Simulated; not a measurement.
# Single-point calculation, with input and output: LuPd

- system: LuPd (Pm-3m, 2 atoms in the cell)
- method: DFT, r2SCAN, plane waves, PAW, spin-orbit coupling

The structure was built on a prototype by a generator; it need not be a known phase. The run did not end well. Figures and captions count atoms from 1; the log counts them from 0 in places.

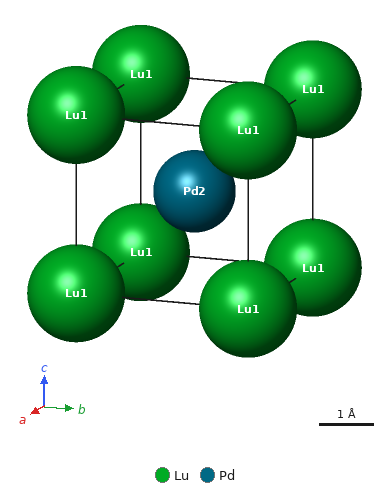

Figure 1. The input geometry (spheres-only view of the cell of the calculation, seen slightly off an axis; atoms are numbered from 1 in the order of the input).

## Outcome

- outcome: stopped at the time limit
- space group (tolerance 0.01 Å): Pm-3m (221)
- hardware: 4 threads of Arm Neoverse V1, 24 GiB of memory available, shared host
- wall time: 76 s (CPU time 5 min)
- peak memory: 1.1 GiB

Settings chosen away from the usual ones: scf.algorithm = "direct_min", basis.ecutwfc = "600 eV". The run was cut off by its time limit, so the output is incomplete. The program warns: cancelled by the caller after 9 completed SCF iterations.

## The input
```yaml
crystal:
  lattice:
    - [3.4149971882, 0.0, 0.0]
    - [0.0, 3.4149971882, 0.0]
    - [0.0, 0.0, 3.4149971882]
  atoms:
    - { symbol: Lu, position: [0.0, 0.0, 0.0] }
    - { symbol: Pd, position: [0.5, 0.5, 0.5] }
basis:
  ecutwfc: "600 eV"
  ecutrho_ratio: 4
kpoints:
  mp_grid: { grid: [8, 8, 8] }
hamiltonian:
  xc: r2scan
scf:
  occupations: { method: gaussian, width: 0.05 }
  algorithm: direct_min
output:
  forces: true
  stress: true
magnetization:
  noncollinear: true
  spin_orbit: true
```

Launched with:
```bash
dft run input.yaml --threads 4 --pin off --max-ram 9216MiB --backend cpu --events-out ev --progress --plain --runs-dir out
```

## Log
```
Engine: dft, aarch64-unknown-linux-gnu
Pseudopotentials: kind: paw_fr
Pseudopotential: Lu, paw_fr, valence charge 25, recommended cutoff 500 eV (meta_gga), Lu.paw#standard-fr
Pseudopotential: Pd, paw_fr, valence charge 18, recommended cutoff 500 eV (meta_gga), Pd.paw#standard-fr
Functional definition: r2SCAN
  parameter k0 = 0.174
  parameter k1 = 0.065
  parameter a1 = 4.9479
  exchange = r2scan_x(k0 = k0, k1 = k1, a1 = a1)
  correlation = r2scan_c
non-collinear run that drives no moment, with spin-orbit: no starting moment large enough to seed its density (crystal.atoms[].spin), no starting occupations that ask for one, no magnetisation constraint and no magnetic field, so the semilocal B_xc is pinned to zero
Crystal: 2 atoms, lattice volume = 39.826 Å³
Basis set: ecut = 600 eV, 1357 PW (Γ), exchange–correlation on 120×120×120 points (64 copies of the dense FFT grid, shifted against one another)
Bands: 52, of which v1, the nominal top of the filled ones, is band 43 counted from 1 (42 counted from 0)
Symmetry: 48 space group operations + 48 with time reversal
Magnetic group: BNS 221.93 (UNI 1595), of the structure as read, at distance tolerance 3.4e-5 Å
k-points: 35 of 512
Projection manifold: j_resolved (fully-relativistic pseudo-atomic orbitals)
Non-local potential: Lu, projectors of the file, l = 0: 3, l = 1: 4, l = 2: 4, l = 3: 6
Non-local potential: Pd, projectors of the file, l = 0: 2, l = 1: 4, l = 2: 4, l = 3: 2
PAW form: soft (Blöchl's): semilocal exchange-correlation on the pseudo side does not see the compensation charge
PAW frozen core: Lu, regenerated for the run's functional (the file was generated under x = pbe(κ = 0.804, μ = 0.2195149727645171), c = pbe(β = 0.06672455060314922))
PAW frozen core: Pd, regenerated for the run's functional (the file was generated under x = pbe(κ = 0.804, μ = 0.2195149727645171), c = pbe(β = 0.06672455060314922))
PAW one-centre angular grid: Lu, 974 points (default); XC on 224 Gauss nodes
PAW one-centre angular grid: Pd, 590 points (default); XC on 224 Gauss nodes
Initial density: superposition of atomic densities (chi_scale 0.1, normalization cell, long waves kept (reshape's long-wave potential 0.00 eV rms))
Initial wavefunctions: pseudopotential atomic-orbital guess
Functional: x = r2scan, c = r2scan; τ floored in thin density (d = 2e-4 eV/Å³)
SCF iter   1: F=—  HF=-21714.589814 eV  |F-HF|=—  |Δ(HF+E_count)|=         —  Δρ=4.79e-1  dr2=1.62e2  dr2_τ=1.46e0  dr2_m=0.00e0 (ungated)  ethr=1.00e-1  |M|=0.00e0 ∫|m|=0.00e0 μB  |m|>n=0.0e0 m-floor=0.0e0 τ_xc=0.0e0  ⟨swp⟩=3.7  Hψ=5934  notcnv=0
preconditioner: auto → Resta (q_TF=auto, 2.763 Å⁻¹)  ε∞=8.3  [insulator: Δε(μ)=0.065 eV  Ē_g=12.122 eV  σ=0.050 eV  W_gap=0.61  n_scr=18 (ndim 8)  ℏωp=32.8 eV  f_vac=0.000  D(μ)=3.36/eV (n_scr^D=32)  ε∞_Penn≈8.3]
spin=Noncollinear: Resta preconditioning applied to the charge; magnetization (m_x, m_y, m_z) channels mix plain (no charge-response kernel on spin).
SCF iter   2: F=—  HF=-21723.668460 eV  |F-HF|=—  |Δ(HF+E_count)|=    9.08e0  Δρ=6.78e-1  dr2=1.91e2  dr2_τ=1.18e0  dr2_m=0.00e0 (ungated)  ethr=1.00e-1  |M|=0.00e0 ∫|m|=0.00e0 μB  |m|>n=0.0e0 m-floor=0.0e0 τ_xc=0.0e0  ⟨swp⟩=4.2  Hψ=5578  notcnv=0
preconditioner: auto → Kerker (q_TF=auto, 2.763 Å⁻¹)  [metal: Δε(μ)=0.002 eV  Ē_g=11.645 eV  σ=0.050 eV  W_gap=0.02  n_scr=18 (ndim 8)  ℏωp=33.8 eV  f_vac=0.000  D(μ)=38.94/eV (n_scr^D=1574)]
spin=Noncollinear: Kerker preconditioning applied to the charge; magnetization (m_x, m_y, m_z) channels mix plain (no charge-response kernel on spin).
iter 3 solved again at ethr=3.61e-3 eV; its pass at ethr=1.00e-1 eV (dr2=1.55e0 eV) is discarded
SCF iter   3: F=—  HF=-21699.815089 eV  |F-HF|=—  |Δ(HF+E_count)|=    2.39e1  Δρ=6.80e-2  dr2=1.74e0  dr2_τ=2.49e-2  dr2_m=0.00e0 (ungated)  ethr=3.61e-3  |M|=0.00e0 ∫|m|=0.00e0 μB  |m|>n=0.0e0 m-floor=0.0e0 τ_xc=0.0e0  ⟨swp⟩=3.3  Hψ=7798  notcnv=0  defer=16
SCF iter   4: F=—  HF=-21699.247060 eV  |F-HF|=—  |Δ(HF+E_count)|=   5.68e-1  Δρ=1.61e-3  dr2=9.98e-4  dr2_τ=3.68e-5  dr2_m=0.00e0 (ungated)  ethr=3.61e-3  |M|=0.00e0 ∫|m|=0.00e0 μB  |m|>n=0.0e0 m-floor=0.0e0 τ_xc=0.0e0  ⟨swp⟩=2.6  Hψ=3704  notcnv=0  defer=4
SCF iter   5: F=—  HF=-21699.250223 eV  |F-HF|=—  |Δ(HF+E_count)|=   3.16e-3  Δρ=7.14e-4  dr2=8.54e-5  dr2_τ=2.89e-5  dr2_m=0.00e0 (ungated)  ethr=2.32e-6  |M|=0.00e0 ∫|m|=0.00e0 μB  |m|>n=0.0e0 m-floor=0.0e0 τ_xc=0.0e0  ⟨swp⟩=5.1  Hψ=6940  notcnv=0  defer=2
SCF iter   6: F=—  HF=-21699.250227 eV  |F-HF|=—  |Δ(HF+E_count)|=   4.75e-6  Δρ=1.51e-4  dr2=6.75e-6  dr2_τ=1.32e-7  dr2_m=0.00e0 (ungated)  ethr=1.99e-7  |M|=0.00e0 ∫|m|=0.00e0 μB  |m|>n=0.0e0 m-floor=0.0e0 τ_xc=0.0e0  ⟨swp⟩=4.0  Hψ=4826  notcnv=0  defer=2
SCF iter   7: F=—  HF=-21699.250206 eV  |F-HF|=—  |Δ(HF+E_count)|=   2.15e-5  Δρ=1.34e-4  dr2=9.08e-6  dr2_τ=1.19e-7  dr2_m=0.00e0 (ungated)  ethr=1.57e-8  |M|=0.00e0 ∫|m|=0.00e0 μB  |m|>n=0.0e0 m-floor=0.0e0 τ_xc=0.0e0  ⟨swp⟩=4.0  Hψ=5264  notcnv=0
SCF iter   8: F=—  HF=-21699.250204 eV  |F-HF|=—  |Δ(HF+E_count)|=   1.67e-6  Δρ=3.09e-5  dr2=3.51e-7  dr2_τ=5.77e-9  dr2_m=0.00e0 (ungated)  ethr=1.57e-8  |M|=0.00e0 ∫|m|=0.00e0 μB  |m|>n=0.0e0 m-floor=0.0e0 τ_xc=0.0e0  ⟨swp⟩=3.0  Hψ=3820  notcnv=0
SCF iter   9: F=—  HF=-21699.250204 eV  |F-HF|=—  |Δ(HF+E_count)|=   3.80e-7  Δρ=1.35e-5  dr2=9.56e-8  dr2_τ=1.09e-9  dr2_m=0.00e0 (ungated)  ethr=8.17e-10  |M|=0.00e0 ∫|m|=0.00e0 μB  |m|>n=0.0e0 m-floor=0.0e0 τ_xc=0.0e0  ⟨swp⟩=2.5  Hψ=3388  notcnv=0
```

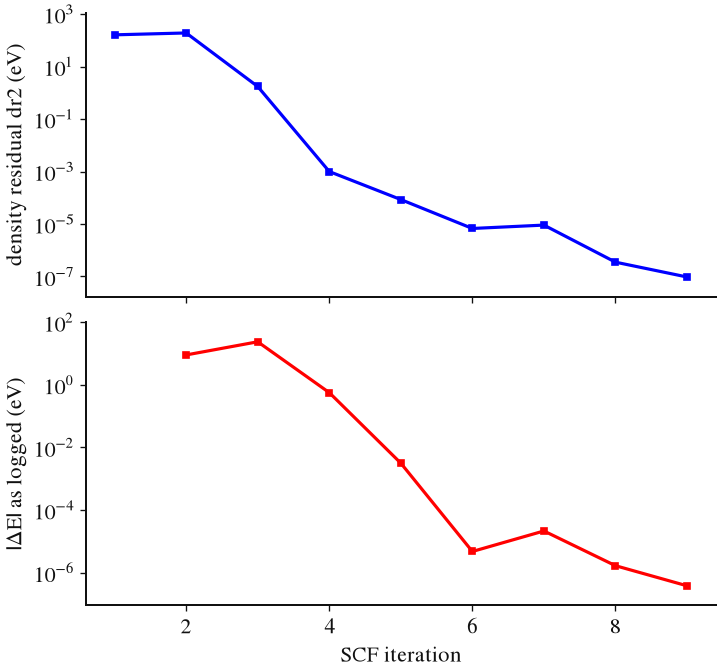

Figure 2. Convergence of the self-consistent field: density residual dr2 and size of the energy change against the SCF iteration. The run ended after 9 iterations.

```
Error: SIGTERM received: cancelled by the caller after 9 completed SCF iterations
```
